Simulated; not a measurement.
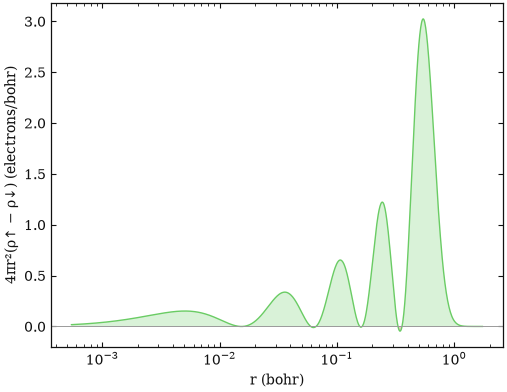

System: the uranium ion U⁴⁵⁺, configuration [Kr] 4d10 5s1 (high spin). Theory: scalar-relativistic Kohn-Sham, r2SCAN, spin-polarised, spherical densities, finite nucleus (computed with the in-house radial solver).

The plot shows the radial spin density.

Question: What does the plot show?

Answer: The curve integrates to 1 unpaired electron, held by 5s (+1). Its largest value, 3.02 electrons/bohr, lies near r = 0.54 bohr. Regions of the opposite sign are negligible.

Time and hardware: the run behind this took 0.16 s on one thread (processor not recorded).
